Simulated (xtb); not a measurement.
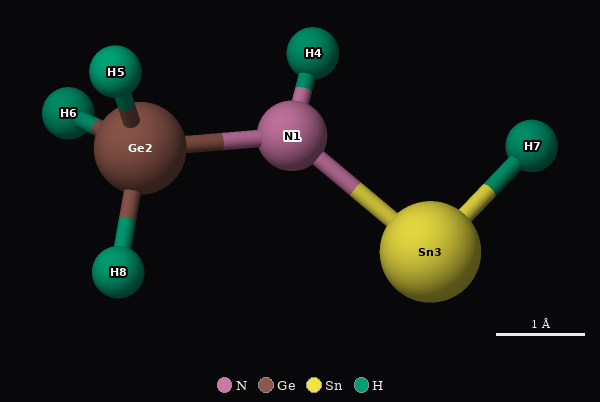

**Figure 1.** The structure as given in the input (ball-and-stick view, seen at a tilt; atoms are numbered from 1 in the order of the input). Sticks mark near contacts.

Run report: GeSnNH5, molecular dynamics (part 1 of 3)

GeSnNH5, computed with GFN0-xTB (xtb 6.7.1).

**Input file (mol.xyz)**
```
8

N     -0.01700500    -0.45067000    -0.27878600
Ge    -0.13893200     1.24192400     0.35710600
Sn     0.86673100    -2.16705700     0.47119000
H     -0.42239100    -0.54495400    -1.21621100
H      0.63407700     2.16676100    -0.49193900
H     -1.60522500     1.60367700     0.35248800
H      0.42275200    -3.13668800    -0.97916100
H      0.37325300     1.23305300     1.74502300
```

**File xcontrol**
```
$chrg 0
$spin 0
$md
   temp=700
   time=0.5
   step=2
   dump=20
   hmass=4
   shake=2
$end
```

Launch command:
```bash
xtb --gfn 0 --omd -I xcontrol --parallel 1 -- mol.xyz | tee mol.out
```

**Output**
```
* xtb version 6.7.1
   ID    Z sym.   atoms
    1    7 N      1
    2   32 Ge     2
    3   50 Sn     3
    4    1 H      4-8

           -------------------------------------------------
          |                Calculation Setup                |
           -------------------------------------------------

          program call               : xtb --gfn 0 --omd -I xcontrol --parallel 1 -- mol.xyz
          coordinate file            : mol.xyz
          omp threads                :                     1

           -------------------------------------------------
          |                 G F N 0 - x T B                 |
           -------------------------------------------------

      * Hamiltonian:
        H0-scaling (s, p, d)           2.000000    2.486800    2.270000
        zeta-weighting                 1.000000
      * Dispersion:
        s8                             2.850000
        a1                             0.800000
        a2                             4.600000
        s9                             0.000000
      * Repulsion:
        kExp                           1.500000
        rExp                           1.000000
      * Coulomb:
        alpha                          0.000000
        third order                    atomic
        anisotropic                    false
      * Polar bond correction:
        rad-shift                      0.053700
        strength                      -0.012900
        en-exp                         3.484700
        en-scale                       0.509700

          ...................................................
          :                      SETUP                      :
          :.................................................:
          :  # basis functions                  34          :
          :  # atomic orbitals                  32          :
          :  # shells                           18          :
          :  # electrons                        18          :
          :  electronic temp.          300.0000000     K    :
          :  accuracy                    1.0000000          :
          :  -> integral cutoff          0.2500000E+02      :
          :  -> integral neglect         0.1000000E-07      :
          ...................................................
  Checking positiv definite overlap ...  done.

         #    Occupation            Energy/Eh            Energy/eV
      -------------------------------------------------------------
         1        2.0000           -0.7859345             -21.3864
       ...           ...                  ...                  ...
         3        2.0000           -0.6283561             -17.0984
         4        2.0000           -0.5394452             -14.6791
         5        2.0000           -0.5057446             -13.7620
         6        2.0000           -0.4991773             -13.5833
         7        2.0000           -0.4865668             -13.2402
         8        2.0000           -0.4614859             -12.5577
         9        2.0000           -0.4529800             -12.3262 (HOMO)
        10                         -0.2987053              -8.1282 (LUMO)
        11                         -0.2072585              -5.6398
        12                         -0.1850971              -5.0367
        13                         -0.1499951              -4.0816
        14                         -0.1459175              -3.9706
       ...                                ...                  ...
        32                          1.4507803              39.4777
      -------------------------------------------------------------
                  HL-Gap            0.1542746 Eh            4.1980 eV
             Fermi-level            0.0000000 Eh            0.0000 eV

 EHT (total)                   0 d,  0 h,  0 min,  0.002 sec
 EHT setup                      ...        0 min,  0.000 sec (  2.758%)
 Coordination number            ...        0 min,  0.000 sec (  1.069%)
 EEQ model density              ...        0 min,  0.000 sec (  1.255%)
 D4 Dispersion                  ...        0 min,  0.000 sec (  3.785%)
 Integral evaluation            ...        0 min,  0.001 sec ( 31.467%)
 Cholesky factorization         ...        0 min,  0.000 sec (  0.892%)
 Zeroth order Hamiltonian       ...        0 min,  0.000 sec (  9.436%)
 Gradient calculation           ...        0 min,  0.001 sec ( 46.454%)

         :::::::::::::::::::::::::::::::::::::::::::::::::::::
         ::                     SUMMARY                     ::
         :::::::::::::::::::::::::::::::::::::::::::::::::::::
         :: total energy             -10.189936666659 Eh    ::
         :: gradient norm              0.029769776982 Eh/a0 ::
         :: HOMO-LUMO gap              4.198026446758 eV    ::
         ::.................................................::
         :: H0 energy                -10.075467314409 Eh    ::
         :: repulsion energy           0.064861688221 Eh    ::
         :: electrostat energy        -0.177501296242 Eh    ::
         :: -> Gsolv                   0.000000000000 Eh    ::
         ::    -> Gsasa                0.000000000000 Eh    ::
         ::    -> Gshift               0.000000000000 Eh    ::
         :: dispersion energy         -0.001829744228 Eh    ::
         :: short-range corr.          0.000000000000 Eh    ::
         :: add. restraining           0.000000000000 Eh    ::
         :: total charge               0.000000000000 e     ::
         :::::::::::::::::::::::::::::::::::::::::::::::::::::

      -----------------------------------------------------------
     |                   =====================                   |
     |                        A N C O P T                        |
     |                   =====================                   |
     |               Approximate Normal Coordinate               |
     |                Rational Function Optimizer                |
      -----------------------------------------------------------
      -----------------------------------------------------------
     |                   =====================                   |
     |                        A N C O P T                        |
     |                   =====================                   |
     |               Approximate Normal Coordinate               |
     |                Rational Function Optimizer                |
      -----------------------------------------------------------

          ...................................................
          :                      SETUP                      :
          :.................................................:
          :   optimization level             loose          :
          :   max. optcycles                   200          :
          :   ANC micro-cycles                  20          :
          :   degrees of freedom                18          :
          :.................................................:
          :   RF solver                   davidson          :
          :   write xtbopt.log                true          :
          :   linear?                        false          :
          :   energy convergence         0.5000000E-04 Eh   :
          :   grad. convergence          0.4000000E-02 Eh/α :
          :   maxmium RF displ.          1.0000000          :
          :   Hlow (freq-cutoff)         0.1000000E-01      :
          :   Hmax (freq-cutoff)         5.0000000          :
          :   S6 in model hess.         20.0000000          :
          ...................................................

generating ANC from exact Hessian ...
Using Lindh-Hessian (1995)
 Shifting diagonal of input Hessian by    1.0441803058946023E-002
 Lowest  eigenvalues of input Hessian
    0.010000    0.000000    0.000000    0.000000    0.000000    0.000000
    0.000000    0.010728    0.011827    0.016294    0.019020    0.026248
    0.028472    0.031686    0.040755    0.042353    0.089097    0.118364
 Highest eigenvalues
    0.184880    0.312539    0.532320    0.582422    0.869542    1.151083

........................................................................
.............................. CYCLE    1 ..............................
........................................................................
     Diagonalization            ...        0 min,  0.000 sec
 * total energy  :   -10.1899367 Eh     change        0.0000000E+00 Eh
   gradient norm :     0.0297676 Eh/α   predicted     0.0000000E+00 (   0.00%)
   displ. norm   :     0.3712731 α      lambda       -0.4597143E-02
   maximum displ.:     0.3035437 α      in ANC's #3, #4, #13, ...

........................................................................
.............................. CYCLE    2 ..............................
........................................................................
     Diagonalization            ...        0 min,  0.000 sec
 * total energy  :   -10.1911791 Eh     change       -0.1242442E-02 Eh
   gradient norm :     0.0150183 Eh/α   predicted    -0.2615417E-02 ( 110.51%)
   displ. norm   :     0.1576299 α      lambda       -0.1442784E-02
   maximum displ.:     0.1407710 α      in ANC's #3, #12, #9, ...

........................................................................
.............................. CYCLE    3 ..............................
........................................................................
     Diagonalization            ...        0 min,  0.000 sec
 * total energy  :   -10.1918745 Eh     change       -0.6953589E-03 Eh
   gradient norm :     0.0055897 Eh/α   predicted    -0.7393156E-03 (   6.32%)
   displ. norm   :     0.0432494 α      lambda       -0.8271090E-04
   maximum displ.:     0.0234774 α      in ANC's #4, #3, #2, ...

........................................................................
.............................. CYCLE    4 ..............................
........................................................................
     Diagonalization            ...        0 min,  0.000 sec
 * total energy  :   -10.1919340 Eh     change       -0.5956964E-04 Eh
   gradient norm :     0.0029670 Eh/α   predicted    -0.4143422E-04 ( -30.44%)
   displ. norm   :     0.0860667 α      lambda       -0.7647400E-04
   maximum displ.:     0.0657011 α      in ANC's #4, #2, #3, ...

........................................................................
.............................. CYCLE    5 ..............................
........................................................................
     Diagonalization            ...        0 min,  0.000 sec
 * total energy  :   -10.1919832 Eh     change       -0.4918840E-04 Eh
   gradient norm :     0.0010603 Eh/α   predicted    -0.3852035E-04 ( -21.69%)
   displ. norm   :     0.1002849 α      lambda       -0.2397717E-04
   maximum displ.:     0.0777868 α      in ANC's #4, #2, #3, ...

   *** GEOMETRY OPTIMIZATION CONVERGED AFTER 5 ITERATIONS ***

------------------------------------------------------------------------
 total energy gain   :        -0.0020466 Eh       -1.2842 kcal/mol
 total RMSD          :         0.1104397 a0        0.0584 Å
 total power (kW/mol):        -1.0746480 (step) -628.8937 (real)
------------------------------------------------------------------------

 ANCopt (total)                0 d,  0 h,  0 min,  0.009 sec
 optimizer setup                ...        0 min,  0.000 sec (  0.443%)
 model hessian                  ...        0 min,  0.000 sec (  1.712%)
 ANC generation                 ...        0 min,  0.000 sec (  0.856%)
 coordinate transformation      ...        0 min,  0.000 sec (  0.196%)
 single point calculation       ...        0 min,  0.008 sec ( 91.694%)
 optimization log               ...        0 min,  0.000 sec (  1.478%)
 hessian update                 ...        0 min,  0.000 sec (  0.135%)
 rational function              ...        0 min,  0.000 sec (  2.068%)

================
 final structure:
================
8
 xtb: 6.7.1
N           -0.01382868730132       -0.47094235846130       -0.33870100751629
Ge          -0.16076121699666        1.23212639906915        0.36353327325086
Sn           0.86150390751834       -2.15099712688044        0.54318468789370
H           -0.41362676810465       -0.55824855547214       -1.26828299718950
H            0.62849568665672        2.17390561570917       -0.49796812497238
H           -1.61148006005807        1.61255581415317        0.36920779102579
H            0.42515584819626       -3.05004874262659       -0.96109969594114
H            0.39780129008938        1.15769495450896        1.74983607344900

 Bond Distances (Angstroems)
 ---------------------------
N1-Ge2=1.8480        N1-Sn3=2.0896        N1-H4=1.0157         Ge2-N1=1.8480        Ge2-H5=1.5007        Ge2-H6=1.4998
Ge2-H8=1.4965        Sn3-N1=2.0896        Sn3-H7=1.8060        H4-N1=1.0157         H5-Ge2=1.5007        H6-Ge2=1.4998
H7-Sn3=1.8060        H8-Ge2=1.4965
 N  H  Rav=1.0157 sigma=0.0000  Rmin=1.0157  Rmax=1.0157     1
 Ge H  Rav=1.4990 sigma=0.0018  Rmin=1.4965  Rmax=1.5007     3
 Ge N  Rav=1.8480 sigma=0.0000  Rmin=1.8480  Rmax=1.8480     1
 Sn H  Rav=1.8060 sigma=0.0000  Rmin=1.8060  Rmax=1.8060     1
 Sn N  Rav=2.0896 sigma=0.0000  Rmin=2.0896  Rmax=2.0896     1

 selected bond angles (degree)
 --------------------
Sn3-N1-Ge2=127.87              H4-N1-Ge2=113.31               H4-N1-Sn3=118.82               H5-Ge2-N1=108.57
H6-Ge2-N1=108.19               H6-Ge2-H5=110.59               H8-Ge2-N1=106.05               H8-Ge2-H5=111.51
H8-Ge2-H6=111.73               H7-Sn3-N1= 86.99

 selected dihedral angles (degree)
 ---------------------------------
H5-Ge2-N1-Sn3=116.26          H5-Ge2-N1-H4=296.65           H6-Ge2-N1-Sn3=236.32          H6-Ge2-N1-H4= 56.70
H8-Ge2-N1-Sn3=356.31          H8-Ge2-N1-H4=176.70           H7-Sn3-N1-Ge2=180.33          H7-Sn3-N1-H4=359.93
           -------------------------------------------------
          |                Final Singlepoint                |
           -------------------------------------------------

          ...................................................
          :                      SETUP                      :
          :.................................................:
          :  # basis functions                  34          :
          :  # atomic orbitals                  32          :
          :  # shells                           18          :
          :  # electrons                        18          :
          :  electronic temp.          300.0000000     K    :
          :  accuracy                    1.0000000          :
          :  -> integral cutoff          0.2500000E+02      :
          :  -> integral neglect         0.1000000E-07      :
          ...................................................
  Checking positiv definite overlap ...  done.

         #    Occupation            Energy/Eh            Energy/eV
      -------------------------------------------------------------
         1        2.0000           -0.7853192             -21.3696
       ...           ...                  ...                  ...
         3        2.0000           -0.6298637             -17.1395
         4        2.0000           -0.5382323             -14.6460
         5        2.0000           -0.5049209             -13.7396
         6        2.0000           -0.4995967             -13.5947
         7        2.0000           -0.4819043             -13.1133
         8        2.0000           -0.4675810             -12.7235
         9        2.0000           -0.4529367             -12.3250 (HOMO)
        10                         -0.2999247              -8.1614 (LUMO)
        11                         -0.2156351              -5.8677
        12                         -0.1847544              -5.0274
        13                         -0.1509373              -4.1072
        14                         -0.1481376              -4.0310
       ...                                ...                  ...
        32                          1.4323710              38.9768
      -------------------------------------------------------------
                  HL-Gap            0.1530120 Eh            4.1637 eV
             Fermi-level            0.0000000 Eh            0.0000 eV
```

Time and hardware: the xtb run behind this (8 atoms in its input) needed 0.44 s (wall time) on one thread of Intel Xeon Platinum 8559C (Emerald Rapids). The host was shared with other jobs, which can slow a run.
